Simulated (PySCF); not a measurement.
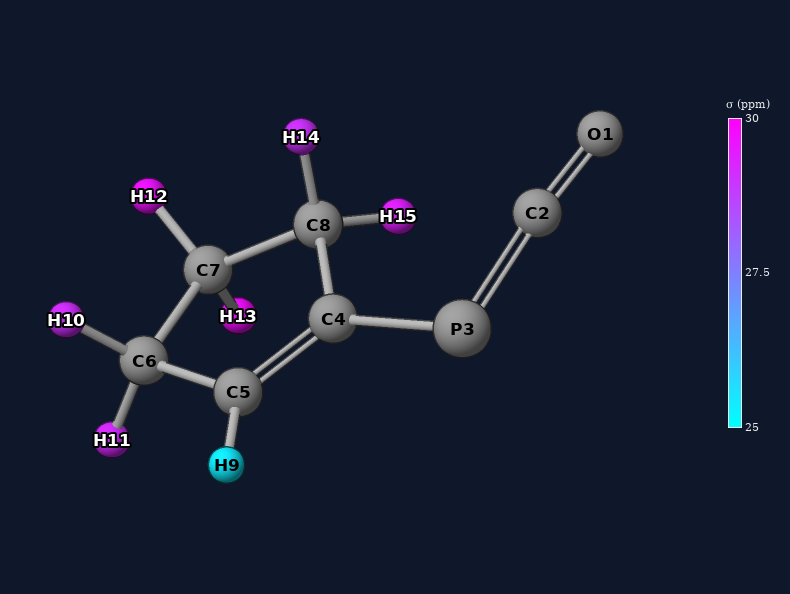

Atoms are coloured by their isotropic NMR shieldings (H only, the others grey). The computed structure is the end point of a GFN2-xTB optimisation. No frequency run is at hand to confirm it as a minimum. Properties computed with GIAO PBE0/pcSseg-1 NMR shielding, non-relativistic, gas phase (PySCF 2.14.0).

List the isotropic NMR shieldings of the H atoms.

| atom | σ (ppm) |
| --- | --- |
| H9 | 25.37 |
| H10 | 29.05 |
| H11 | 29.13 |
| H12 | 29.61 |
| H13 | 29.71 |
| H14 | 29.01 |
| H15 | 29.35 |

The geometry is semi-empirical. Around P such bond lengths and angles can be off by a tenth of an ångström or more and by several degrees, and values that hang on the shape move with them.

Time and hardware: the PBE0/pcSseg-1 NMR shielding run behind this (15 atoms in its input) took 64 s of wall time on one thread (processor not recorded).
